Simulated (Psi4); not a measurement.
Run report: AlHBrF, property calculation

System: AlHBrF.
Method: PBE/pcseg-3, RKS, ZORA (Psi4 1.11).

The geometry comes from this level: PBE0-D4/def2-TZVP.

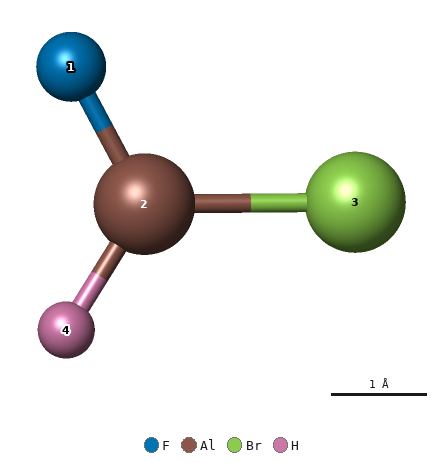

The structure (ball-and-stick view, seen on its broad side; atoms are numbered from 1 in the order of the input). Sticks mark near contacts. Bond lengths as drawn: Al–Br 2.24 Å, Al–F 1.64 Å and Al–H 1.56 Å.

Input (run.py)
```python
import psi4

psi4.set_memory('1600 MB')
psi4.set_num_threads(1)
psi4.set_output_file('run.log', False)

geom = psi4.geometry("""
0 1
F      0.779100    -0.805100     1.280100
Al     0.132300     0.076200     0.056400
Br    -1.566600    -0.822700    -1.088000
H      0.710500     1.491300    -0.268800
""")

psi4.set_options(dict(basis='pcseg-3', relativistic='zora'))

e, wfn = psi4.energy('pbe', molecule=geom, return_wfn=True)
psi4.oeprop(wfn, 'WIBERG_LOWDIN_INDICES', 'LOWDIN_CHARGES')
print(f'pbe energy: {e:.10f} Eh')
```

Hardware: 1 thread of AMD EPYC (Zen 3), 64 GiB of memory available, shared host.

Command:
```bash
python run.py
```

The program's output
```
h
    h
    h

    -----------------------------------------------------------------------

    Memory:     1.5 GiB
    Threads:    1
                ecpint, einsums, f̶o̶r̶t̶e̶, gauxc, gcp, g̶d̶m̶a̶, geometric, g̶p̶u̶_̶d̶f̶c̶c̶,
                i̶n̶t̶e̶g̶r̶a̶t̶o̶r̶x̶x̶, i̶p̶i̶, libefp, m̶d̶i̶, m̶p̶2̶d̶, m̶r̶c̶c̶, ooo,
                o̶p̶e̶n̶f̶e̶r̶m̶i̶o̶n̶p̶s̶i̶4̶, pcmsolver, p̶s̶i̶4̶f̶o̶c̶k̶c̶i̶, p̶s̶i̶x̶a̶s̶,
                p̶y̶e̶i̶n̶s̶u̶m̶s̶, r̶e̶s̶p̶, s̶i̶m̶i̶n̶t̶, s̶n̶s̶m̶p̶2̶,
                v̶2̶r̶d̶m̶_̶c̶a̶s̶s̶c̶f̶

Relativistic analytic gradients are not implemented yet, re-routing to finite differences.

   => Loading Basis Set <=

    Name: PCSEG-3
    Role: ORBITAL
    Keyword: BASIS

         ---------------------------------------------------------
                                   SCF
                              RKS Reference
                        1 Threads,   1525 MiB Core
         ---------------------------------------------------------

  ==> Geometry <==

    Molecular point group: c1
    Full point group: C1

    Geometry (in Angstrom), charge = 0, multiplicity = 1:

       Center              X                  Y                   Z               Mass
    ------------   -----------------  -----------------  -----------------  -----------------
         F            1.609449688823    -0.196211587208     1.758968283147    18.998403162730
         AL           0.962649688823     0.685088412792     0.535268283147    26.981538530000
         BR          -0.736250311177    -0.213811587208    -0.609131716853    78.918337600000
         H            1.540849688823     2.100188412792     0.210068283147     1.007825032230

  Running in c1 symmetry.

  Rotational constants: A =      0.82627  B =      0.07795  C =      0.07123 [cm^-1]
  Rotational constants: A =  24770.90332  B =   2336.78690  C =   2135.34691 [MHz]
  Nuclear repulsion =  207.028600844508134

  Charge       = 0
  Multiplicity = 1
  Electrons    = 58
  Nalpha       = 29
  Nbeta        = 29

  ==> Algorithm <==

  SCF Algorithm Type is DF.
  DIIS enabled.
  MOM disabled.
  Fractional occupation disabled.
  Guess Type is SAD.
  Energy threshold   = 1.00e-06
  Density threshold  = 1.00e-06
  Integral threshold = 1.00e-12

  ==> Primary Basis <==

  Basis Set: PCSEG-3
    Blend: PCSEG-3
    Number of shells: 65
    Number of basis functions: 225
    Number of Cartesian functions: 278
    Spherical Harmonics?: true
    Max angular momentum: 4

  ==> DFT Potential <==

   => LibXC <=

    Version 7.1.2

   => Composite Functional: PBE <=

    PBE GGA Exchange-Correlation Functional

    Deriv               =              1
    GGA                 =           TRUE
    Meta                =          FALSE

    Exchange Hybrid     =          FALSE
    MP2 Hybrid          =          FALSE

   => Exchange Functionals <=

    1.0000     XC_GGA_X_PBE

   => Correlation Functionals <=

    1.0000     XC_GGA_C_PBE

   => LibXC Density Thresholds  <==

    XC_GGA_C_PBE:  1.00E-12
    XC_GGA_X_PBE:  1.00E-15

   => Molecular Quadrature <=

    Radial Scheme          =       TREUTLER
    Pruning Scheme         =           NONE
    Nuclear Scheme         =       TREUTLER

    Blocking Scheme        =         OCTREE
    BS radius alpha        =              1
    Pruning alpha          =              1
    Radial Points          =             75
    Spherical Points       =            302
    Total Points           =          88285
    Total Blocks           =            731
    Max Points             =            256
    Max Functions          =            212
    Weights Tolerance      =       1.00E-15

   => Loading Basis Set <=

    Name: (PCSEG-3 AUX)
    Role: JKFIT
    Keyword: DF_BASIS_SCF

  ==> Integral Setup <==

  DFHelper Memory: AOs need 0.189 GiB; user supplied 0.716 GiB.
  SCF_SUBTYPE=INCORE selected. In-core MEM_DF algorithm will be used.
  Using in-core AOs.

  ==> MemDFJK: Density-Fitted J/K Matrices <==

    J tasked:                   Yes
    K tasked:                    No
    wK tasked:                   No
    Memory [MiB]:               733
    Algorithm:                 Core
    Schwarz Cutoff:           1E-12
    Mask sparsity (%):       5.5348
    Fitting Condition:        1E-10

   => Auxiliary Basis Set <=

  Basis Set: (PCSEG-3 AUX)
    Blend: DEF2-UNIVERSAL-JKFIT
    Number of shells: 129
    Number of basis functions: 489
    Number of Cartesian functions: 639
    Spherical Harmonics?: true
    Max angular momentum: 5

  Cached 100.0% of DFT collocation blocks in 0.402 [GiB].

 OEINTS: Using relativistic (ZORA) kinetic integrals.

        ____  ____  ___  ___
       /_  / / __ \/ _ \/ _ |
        / /_/ /_/ / , _/ __ |
       /___/\____/_/|_/_/ |_|
      ========================

  ==> ZORA Details <==
    Total number of grid points: 971378
    Total number of batches: 6637
    Using 1 thread(s)

  Minimum eigenvalue in the overlap matrix is 5.6970791090E-04.
  Reciprocal condition number of the overlap matrix is 9.0487334904E-05.
    Using symmetric orthogonalization.

  ==> Pre-Iterations <==

  SCF Guess: Superposition of Atomic Densities via on-the-fly atomic UHF (no occupation information).

   -------------------------
    Irrep   Nso     Nmo
   -------------------------
     A        225     225
   -------------------------
    Total     225     225
   -------------------------

  ==> Iterations <==

                           Total Energy        Delta E     RMS |[F,P]|

   @DF-RKS iter SAD: -2960.89663379576996   -2.96090e+03   0.00000e+00
   @DF-RKS iter   1: -2962.42602678580761   -1.52939e+00   9.00234e-03 DIIS/ADIIS
   @DF-RKS iter   2: -2961.64118987704796    7.84837e-01   1.20123e-02 DIIS/ADIIS
   @DF-RKS iter   3: -2962.96035034230908   -1.31916e+00   2.43183e-03 DIIS/ADIIS
   @DF-RKS iter   4: -2963.05503326284042   -9.46829e-02   5.70778e-04 DIIS/ADIIS
   @DF-RKS iter   5: -2963.05713632334528   -2.10306e-03   2.80772e-04 DIIS/ADIIS
   @DF-RKS iter   6: -2963.05960956743093   -2.47324e-03   7.15001e-05 DIIS
   @DF-RKS iter   7: -2963.05971151294625   -1.01946e-04   1.63178e-05 DIIS
   @DF-RKS iter   8: -2963.05971597274038   -4.45979e-06   1.66458e-06 DIIS
   @DF-RKS iter   9: -2963.05971604470915   -7.19688e-08   5.75669e-07 DIIS
  Energy and wave function converged.

  ==> Post-Iterations <==

   Electrons on quadrature grid:
      Ntotal   =   57.9999614327 ; deviation = -3.857e-05

    Orbital Energies [Eh]
    ---------------------

    Doubly Occupied:

       1A   -496.689018     2A    -63.782786     3A    -56.492554
       4A    -56.491494     5A    -56.491080     6A    -55.666678
       7A    -24.278977     8A     -8.700867     9A     -6.359630
      10A     -6.355500    11A     -6.354316    12A     -3.993402
      13A     -2.582518    14A     -2.575933    15A     -2.573516
      16A     -2.427689    17A     -2.426508    18A     -2.425655
      19A     -2.422539    20A     -2.422468    21A     -1.061990
      22A     -0.736867    23A     -0.426263    24A     -0.367924
      25A     -0.367238    26A     -0.360910    27A     -0.307524
      28A     -0.287550    29A     -0.278672

    Virtual:

      30A     -0.075969    31A     -0.059718    32A     -0.011052
      33A      0.026304    34A      0.032854    35A      0.041626
      36A      0.066311    37A      0.080941    38A      0.106553
      39A      0.129683    40A      0.132295    41A      0.140415
      42A      0.160609    43A      0.171252    44A      0.192120
      45A      0.226555    46A      0.235124    47A      0.246720
      48A      0.271609    49A      0.301634    50A      0.301971
      51A      0.312384    52A      0.332863    53A      0.335238
      54A      0.379863    55A      0.398442    56A      0.400490
      57A      0.433183    58A      0.435111    59A      0.532273
      60A      0.549210    61A      0.643787    62A      0.682441
      63A      0.713861    64A      0.749507    65A      0.806961
      66A      0.809457    67A      0.833817    68A      0.836315
      69A      0.859843    70A      0.893661    71A      0.921718
      72A      0.926233    73A      0.930671    74A      0.957862
      75A      0.967262    76A      0.999446    77A      1.009109
      78A      1.031661    79A      1.038269    80A      1.044912
      81A      1.063059    82A      1.071920    83A      1.086079
      84A      1.100897    85A      1.119199    86A      1.124704
      87A      1.143973    88A      1.157752    89A      1.180872
      90A      1.213165    91A      1.264317    92A      1.290373
      93A      1.403551    94A      1.426351    95A      1.465324
      96A      1.514540    97A      1.521908    98A      1.528318
      99A      1.607270   100A      1.647913   101A      1.679205
     102A      1.726292   103A      1.835127   104A      1.868530
     105A      1.905419   106A      1.929836   107A      2.025805
     108A      2.127221   109A      2.266504   110A      2.354158
     111A      2.423554   112A      2.432939   113A      2.450791
     114A      2.528476   115A      2.540091   116A      2.554170
     117A      2.576437   118A      2.577140   119A      2.609994
     120A      2.633162   121A      2.726945   122A      2.756212
     123A      2.769844   124A      2.808359   125A      2.861343
     126A      2.905936   127A      2.906506   128A      2.974977
     129A      2.993816   130A      3.017429   131A      3.045295
     132A      3.071085   133A      3.102257   134A      3.146351
     135A      3.180872   136A      3.198882   137A      3.214950
     138A      3.246929   139A      3.308452   140A      3.361664
     141A      3.406793   142A      3.512084   143A      3.526091
     144A      3.551181   145A      3.566983   146A      3.611979
     147A      3.629713   148A      3.641109   149A      3.669523
     150A      3.675923   151A      3.716697   152A      3.730956
     153A      3.757620   154A      3.849132   155A      3.928509
     156A      4.064673   157A      4.082244   158A      4.142129
     159A      4.165927   160A      4.184718   161A      4.298269
     162A      4.300095   163A      4.352981   164A      4.365260
     165A      4.408345   166A      4.522736   167A      4.659679
     168A      4.686756   169A      4.843551   170A      4.849694
     171A      4.885528   172A      4.913617   173A      5.015835
     174A      5.103306   175A      5.419773   176A      5.444873
     177A      7.462418   178A      7.504786   179A      7.709252
     180A      7.786830   181A      7.961088   182A      8.105091
     183A      8.105167   184A      8.111853   185A      8.121864
     186A      8.204725   187A      8.214450   188A      8.230863
     189A      8.258811   190A      8.291187   191A      8.336085
     192A      8.380751   193A      8.512963   194A      8.592132
     195A      8.673335   196A      9.122313   197A      9.123367
     198A      9.246675   199A      9.277888   200A      9.297250
     201A      9.637001   202A      9.741550   203A     10.594536
     204A     11.263509   205A     11.264727   206A     11.450812
     207A     11.482635   208A     11.879814   209A     11.966367
     210A     12.237973   211A     13.210597   212A     13.304876
     213A     13.392294   214A     13.693843   215A     13.796221
     216A     13.922825   217A     19.035146   218A     19.109818
     219A     19.398264   220A     26.592696   221A     26.620228
     222A     26.733550   223A     26.789381   224A     26.926488
     225A     54.826787

    Final Occupation by Irrep:
              A
    DOCC [    29 ]
    NA   [    29 ]
    NB   [    29 ]

  @DF-RKS Final Energy: -2963.05971604470915

   => Energetics <=

    Nuclear Repulsion Energy =            207.0286008445081336
    One-Electron Energy =               -4524.1577962410183318
    Two-Electron Energy =                1474.7482596633553840
    DFT Exchange-Correlation Energy =    -120.6787803115542914
    Empirical Dispersion Energy =           0.0000000000000000
    VV10 Nonlocal Energy =                  0.0000000000000000
    Total Energy =                      -2963.0597160447091483

Computation Completed

Properties will be evaluated at   0.000000,   0.000000,   0.000000 [a0]

Properties computed using the SCF density matrix

 Multipole Moments:

 ------------------------------------------------------------------------------------
     Multipole            Electronic (a.u.)      Nuclear  (a.u.)        Total (a.u.)
 ------------------------------------------------------------------------------------

 L = 1.  Multiply by 2.5417464519 to convert [e a0] to [Debye]
 Dipole X            :         -5.1876286            5.2375308            0.0499022
 Dipole Y            :         -2.9199784            3.3203016            0.4003232
 Dipole Z            :         -3.3811394            3.1740982           -0.2070412
 Magnitude           :                                                    0.4534479

 ------------------------------------------------------------------------------------

	total time  =         69 seconds =       1.15 minutes

Properties will be evaluated at   0.000000,   0.000000,   0.000000 [a0]
OEProp: No title given, name of density matrix used for the following properties is 'SCF density'
  Lowdin Charges: (a.u.)
   Center  Symbol    Alpha    Beta     Spin     Total
       1     F     4.52570  4.52570  0.00000 -0.05140
       2    AL     6.41945  6.41945  0.00000  0.16110
       3    BR    17.43811 17.43811  0.00000  0.12378
       4     H     0.61674  0.61674  0.00000 -0.23348

  Total alpha = 29.00000, Total beta = 29.00000, Total charge = -0.00000

  Wiberg Bond Indices using Orthogonal Lowdin Orbitals:

  Irrep: 1 Size: 4 x 4

                 1                   2                   3                   4

    1     0.00000000000000     1.79302099226028     0.08480489142419     0.07120591816692
    2     1.79302099226028     0.00000000000000     1.78059986271123     0.94997564910154
    3     0.08480489142419     1.78059986271123     0.00000000000000     0.08653396126928
    4     0.07120591816692     0.94997564910154     0.08653396126928     0.00000000000000

  Atomic Valences:

 #  #
 Irrep: 1
      1:    1.949031801851385
      2:    4.523596504073047
      3:    1.951938715404690
      4:    1.107715528537732
```

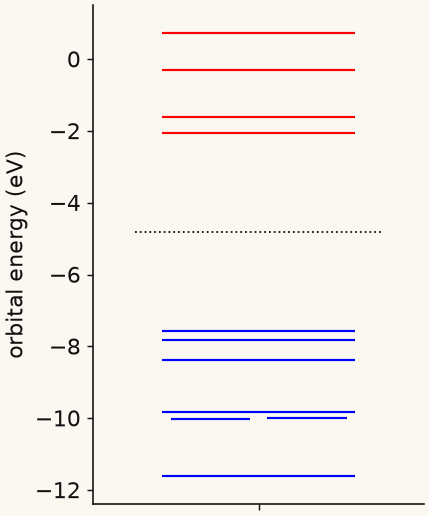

Orbital energies near the frontier; the dotted line parts filled from empty levels, and levels within 0.02 eV of each other stand side by side. Highest filled −7.58 eV, lowest empty −2.07 eV, 5.51 eV apart.

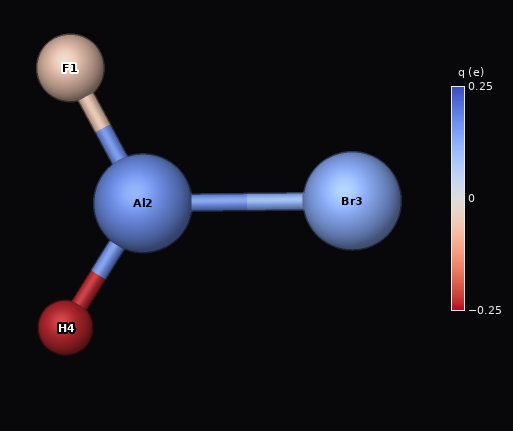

Löwdin charges, as the colour of each atom (ball-and-stick view, seen on its broad side; atoms are numbered from 1 in the order of the input). By element: F −0.05, Al +0.16, Br +0.12 and H −0.23 e.

Key numbers

| quantity | value |
| --- | --- |
| outcome | converged |
| total energy | −2963.059716 hartree |
| basis functions | 225 |
| HOMO | −7.58 eV |
| LUMO | −2.07 eV |
| dipole moment | 1.15 D |
| wall time | 71 s |
| peak memory | 0.97 GiB |
